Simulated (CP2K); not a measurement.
# One shape, several levels: C2H6F2OSi (SMILES CC[Si](O)(F)F)

Aim: a comparison of 3 runs (GFN2-xTB, PM6, GFN1-xTB) of C2H6F2OSi. 

Program for the calculation: CP2K 2026.2.

2 further runs of the same task are left out: 1 that didn't finish, 1 set aside as unsound or not needed.

**1. The molecule**

C2H6F2OSi: 12 atoms, total charge 0, spin state singlet. SMILES: `CC[Si](O)(F)F`. Geometry: a rough force-field guess. This is one conformer, not always the lowest.

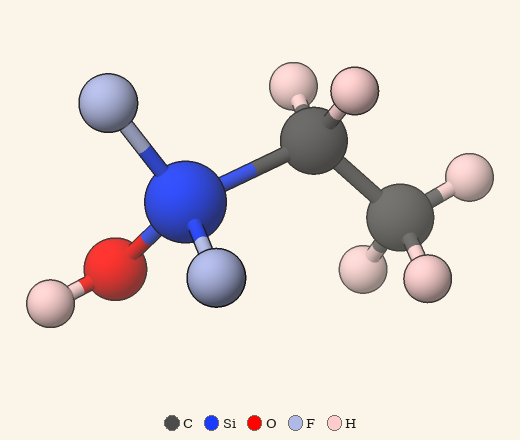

Viewed from a chosen angle; carbon dark grey, silicon blue, oxygen red, fluorine light blue, hydrogen pink.

**2. Energy and forces at GFN2-xTB (run 1)**

The input, molecule.inp:

```
&FORCE_EVAL
  METHOD QUICKSTEP
  &DFT
    &QS
      METHOD XTB
      EPS_DEFAULT 1.0E-10
      &XTB
        GFN_TYPE TBLITE
        &TBLITE
          METHOD GFN2
        &END
        CHECK_ATOMIC_CHARGES F
      &END
    &END
    &POISSON
      PERIODIC NONE
      POISSON_SOLVER ANALYTIC
    &END
    &SCF
      SCF_GUESS ATOMIC
      EPS_SCF 1.0E-07
      MAX_SCF 150
      ADDED_MOS 8
      &DIAGONALIZATION
        ALGORITHM STANDARD
      &END
      &MIXING
        METHOD DIRECT_P_MIXING
        ALPHA 0.4
      &END
      &SMEAR ON
        METHOD FERMI_DIRAC
        ELECTRONIC_TEMPERATURE [K] 300
      &END
    &END
    &PRINT
      &MOMENTS
        PERIODIC F
        REFERENCE COM
        MAX_MOMENT 1
      &END
      &MO ON
        ENERGIES T
        OCCUPATION_NUMBERS T
        NDIGITS 6
        &EACH
          QS_SCF 0
        &END
        ADD_LAST NUMERIC
      &END
      &HIRSHFELD OFF
      &END
    &END
  &END
  &SUBSYS
    &CELL
      ABC 15.2 16 16.2
      PERIODIC NONE
    &END
    &COORD
      UNIT bohr
      C     -0.4284009    -1.9364024     2.4683603
      C      1.2727305    -1.0671283     0.3409066
      Si     0.2212869     1.7120919    -1.5896376
      O     -2.2958283     1.3706184    -3.0749623
      F      2.3922043     2.2865686    -3.6870446
      F     -0.0047243     4.1517283     0.2358378
      H      0.2896950    -3.4871116     3.4621672
      H     -2.3052769    -2.3392920     1.6833680
      H     -0.7821576    -0.2959311     3.9013396
      H      3.1339218    -0.6555460     1.2266212
      H      1.5359694    -2.6762301    -0.8847698
      H     -2.8839110     2.8326995    -4.0181247
    &END
    &TOPOLOGY
      &CENTER_COORDINATES
      &END
    &END
  &END
  &PRINT
    &FORCES ON
    &END
  &END
&END

&GLOBAL
  PROJECT molecule
  RUN_TYPE ENERGY_FORCE
  PRINT_LEVEL MEDIUM
&END
```

Started as:

```bash
$ OMP_NUM_THREADS=1 cp2k.psmp -i molecule.inp -o molecule.out
```

Log:

```text
CP2K| version string:                                       CP2K version 2026.2
[...]
 GLOBAL| Method name                                                        CP2K
[...]
 GLOBAL| Run type                                                   ENERGY_FORCE
[...]
                             - Atoms:                                         12
[...]
                             - Spherical basis functions:                     35
[...]
 Number of electrons:                                                         38
[...]
  *** SCF run converged in    18 steps ***
[...]
 ENERGY| Total FORCE_EVAL ( QS ) energy [hartree]            -22.760462450149941
 FORCES| Atomic forces [hartree/bohr]
 FORCES|   Atom     x               y               z               |f|
 FORCES|      1 -3.66221472E-02  5.44390890E-02  9.54122853E-03   6.63010643E-02
 FORCES|      2  1.61920632E-02 -7.91410709E-05  1.05704799E-02   1.93371203E-02
 FORCES|      3  4.02110817E-02  3.77736636E-03  2.08797710E-02   4.54660799E-02
 FORCES|      4 -3.60148350E-02  9.35023247E-03 -2.38120114E-02   4.41758653E-02
 FORCES|      5 -5.24147243E-03  3.32226210E-03  8.83549773E-03   1.07970588E-02
 FORCES|      6  2.79312893E-03 -1.83421434E-03 -7.15981946E-03   7.90119777E-03
 FORCES|      7  9.66460000E-03 -2.06747083E-02  1.13423211E-02   2.54852174E-02
 FORCES|      8  4.49010529E-03 -4.33337661E-03  4.74091045E-03   7.83679974E-03
 FORCES|      9  8.69340143E-03 -2.74062554E-02 -2.25290238E-02   3.65271814E-02
 FORCES|     10 -6.94494502E-03 -3.05562856E-05 -9.67700899E-03   1.19112425E-02
 FORCES|     11  4.13132846E-03 -4.81887516E-03 -6.16084873E-03   8.84564807E-03
 FORCES|     12 -1.35230925E-03 -1.17118227E-02  3.42850373E-03   1.22780361E-02
 FORCES| Sum    -1.79977561E-17 -1.30104261E-16  1.43114687E-17
[...]
```

It took 0.28 s on 1 thread of Arm Neoverse V1, shared host.

**3. A single-point energy at PM6 (run 2)**

The input, job.inp:

```
&GLOBAL
  PROJECT_NAME job
  RUN_TYPE ENERGY
  PRINT_LEVEL MEDIUM
&END
&FORCE_EVAL
  METHOD QS
  &DFT
    &QS
      METHOD PM6
      EPS_DEFAULT 1.0E-10
      &SE
        &COULOMB
          CUTOFF [angstrom] 50
          RC_RANGE [angstrom] 0
        &END
        &EXCHANGE
          CUTOFF [angstrom] 50
          RC_RANGE [angstrom] 0
        &END
      &END
    &END
    ! no periodic images
    &POISSON
      PERIODIC NONE
      POISSON_SOLVER ANALYTIC
    &END
    ! self-consistent field
    &SCF
      SCF_GUESS CORE
      EPS_SCF 1.0E-06
      MAX_SCF 95
      &DIAGONALIZATION
        ALGORITHM STANDARD
      &END
      &MIXING
        METHOD DIRECT_P_MIXING
        ALPHA 0.4
      &END
    &END
    &PRINT
      &MOMENTS
        PERIODIC F
        REFERENCE COM
        MAX_MOMENT 1
      &END
      &MO ON
        ENERGIES T
        OCCUPATION_NUMBERS T
        NDIGITS 6
        &EACH
          QS_SCF 0
        &END
        ADD_LAST NUMERIC
      &END
      &HIRSHFELD OFF
      &END
    &END
  &END
  &SUBSYS
    ! box in angstrom
    &CELL
      ABC 15.2 16 16.2
      PERIODIC NONE
    &END
    &COORD
      C     -0.226700    -1.024700     1.306200
      C      0.673500    -0.564700     0.180400
      Si     0.117100     0.906000    -0.841200
      O     -1.214900     0.725300    -1.627200
      F      1.265900     1.210000    -1.951100
      F     -0.002500     2.197000     0.124800
      H      0.153300    -1.845300     1.832100
      H     -1.219900    -1.237900     0.890800
      H     -0.413900    -0.156600     2.064500
      H      1.658400    -0.346900     0.649100
      H      0.812800    -1.416200    -0.468200
      H     -1.526100     1.499000    -2.126300
    &END
    &TOPOLOGY
      &CENTER_COORDINATES
      &END
    &END
  &END
&END
```

Started as:

```bash
$ OMP_NUM_THREADS=1 cp2k.psmp -i job.inp > job.out 2>&1
```

Log:

```text
CP2K| version string:                                       CP2K version 2026.2
[...]
 GLOBAL| Method name                                                        CP2K
[...]
 GLOBAL| Run type                                                         ENERGY
[...]
                             - Atoms:                                         12
[...]
                             - Spherical basis functions:                     35
[...]
 Number of electrons:                                                         38
[...]
     1 P_Mix/Diag. 0.40E+00    0.0     0.74817905       -57.3268137185 -5.73E+01
[...]
    18 DIIS/Diag.  0.21E-06    0.0     0.00000062       -60.2217760269 -8.82E-12
  *** SCF run converged in    18 steps ***
  Core-core repulsion energy [eV]:                           3150.48244753919107
  Core Hamiltonian energy [eV]:                             -2745.71359628947494
  Two-electron integral energy [eV]:                        -4086.97343048509720
  Electronic energy [eV]:                                   -4789.20031153202308
  Total energy [eV]:                                        -1638.71786399283269
  Atomic reference energy [eV]:                              1627.05393524734836
  Heat of formation [kcal/mol]:                              -268.97660805406775
[...]
 SE_DIPOLE| Moment [Debye]          1.35645382       0.41835628       0.26254156
 SE_DIPOLE| Derivative [a.u.]       0.00000000       0.00000000       0.00000000
 ENERGY| Total FORCE_EVAL ( QS ) energy [hartree]            -60.221776026947666
[...]
```

Run time: 0.26 s. Hardware: 1 thread of Arm Neoverse V1, shared host.

**4. A single-point energy at GFN1-xTB (run 3)**

The input, molecule.pdb:

```
HETATM    1 C    MOL A   1      -0.227  -1.025   1.306  1.00  0.00           C
HETATM    2 C    MOL A   1       0.674  -0.565   0.180  1.00  0.00           C
HETATM    3 Si   MOL A   1       0.117   0.906  -0.841  1.00  0.00          SI
HETATM    4 O    MOL A   1      -1.215   0.725  -1.627  1.00  0.00           O
HETATM    5 F    MOL A   1       1.266   1.210  -1.951  1.00  0.00           F
HETATM    6 F    MOL A   1      -0.002   2.197   0.125  1.00  0.00           F
HETATM    7 H    MOL A   1       0.153  -1.845   1.832  1.00  0.00           H
HETATM    8 H    MOL A   1      -1.220  -1.238   0.891  1.00  0.00           H
HETATM    9 H    MOL A   1      -0.414  -0.157   2.064  1.00  0.00           H
HETATM   10 H    MOL A   1       1.658  -0.347   0.649  1.00  0.00           H
HETATM   11 H    MOL A   1       0.813  -1.416  -0.468  1.00  0.00           H
HETATM   12 H    MOL A   1      -1.526   1.499  -2.126  1.00  0.00           H
END
```

The input, qs.inp:

```
&GLOBAL
  PROJECT qs
  RUN_TYPE ENERGY
  PRINT_LEVEL MEDIUM
&END

&FORCE_EVAL
  METHOD Quickstep
  &DFT
    CHARGE 0
    MULTIPLICITY 1
    &QS
      METHOD XTB
      EPS_DEFAULT 1.0E-10
      &XTB
        GFN_TYPE 1
        CHECK_ATOMIC_CHARGES F
      &END
    &END
    &POISSON
      PERIODIC NONE
      POISSON_SOLVER ANALYTIC
    &END
    &SCF
      SCF_GUESS ATOMIC
      EPS_SCF 1.0E-06
      MAX_SCF 80
      &DIAGONALIZATION
        ALGORITHM STANDARD
      &END
      &MIXING
        METHOD BROYDEN_MIXING
        ALPHA 0.3
        NBUFFER 8
      &END
    &END
    # extra output
    &PRINT
      &MOMENTS
        PERIODIC F
        REFERENCE COM
        MAX_MOMENT 1
      &END
      &MO ON
        ENERGIES T
        OCCUPATION_NUMBERS T
        NDIGITS 6
        &EACH
          QS_SCF 0
        &END
        ADD_LAST NUMERIC
      &END
      &HIRSHFELD OFF
      &END
    &END
  &END
  &SUBSYS
    # vacuum box
    &CELL
      ABC [angstrom] 15.2 16 16.2
      PERIODIC NONE
    &END
    &TOPOLOGY
      COORD_FILE_NAME molecule.pdb
      COORD_FILE_FORMAT PDB
      CONN_FILE_FORMAT OFF
      &CENTER_COORDINATES
      &END
    &END
  &END
&END
```

Started as:

```bash
$ OMP_NUM_THREADS=1 cp2k.psmp -i qs.inp > qs.out 2>&1
```

Log:

```text
CP2K| version string:                                       CP2K version 2026.2
[...]
 GLOBAL| Method name                                                        CP2K
[...]
 GLOBAL| Run type                                                         ENERGY
[...]
                             - Atoms:                                         12
[...]
                             - Spherical basis functions:                     41
[...]
 Number of electrons:                                                         38
[...]
     1 NoMix/Diag. 0.30E+00    0.0     1.10710352       -24.2804198618 -2.43E+01
[...]
    34 Broy./Diag. 0.30E+00    0.0     0.00000004       -24.5110490821  7.00E-06
  *** SCF run converged in    34 steps ***
[...]
 TB_DIPOLE| Moment [Debye]         -1.10887902      -0.66961993      -0.23763286
 TB_DIPOLE| Derivative [a.u.]       0.00000000       0.00000000       0.00000000
[...]
 ENERGY| Total FORCE_EVAL ( QS ) energy [hartree]            -24.511049082080621
[...]
```

Run time: 0.36 s. Hardware: 1 thread of Arm Neoverse V1, shared host.

**5. All runs side by side**

| run | level | task | SCF convergence threshold | energy (Eh) | dipole moment (D) | HOMO energy (eV) | wall time |
| --- | --- | --- | --- | --- | --- | --- | --- |
| 1 | GFN2-xTB | gradient | 1e-07 | -22.760462 | 1.56 | -11.63 | 0.28 s |
| 2 | PM6 | energy | 1e-06 | -60.221776 | 1.44 | -10.62 | 0.26 s |
| 3 | GFN1-xTB | energy | 1e-06 | -24.511049 | 1.32 | -12.14 | 0.36 s |

**6. Results**

| quantity | value |
| --- | --- |
| run 3: total energy | -24.51105 Eh |
| run 3: dipole moment (from atomic charges alone) | 1.32 D |
| run 3: HOMO energy | -12.14 eV |
| run 3: dispersion energy | -9.77 kJ/mol |

What this shows: The dipole moment (its size) runs from 1.32 D (GFN1-xTB) to 1.56 D (GFN2-xTB). Some of these are taken from atomic charges alone. Force-field and semi-empirical energies have zeros of their own, so their totals don't compare. All runs together took 0.9 s, the longest 0.36 s.
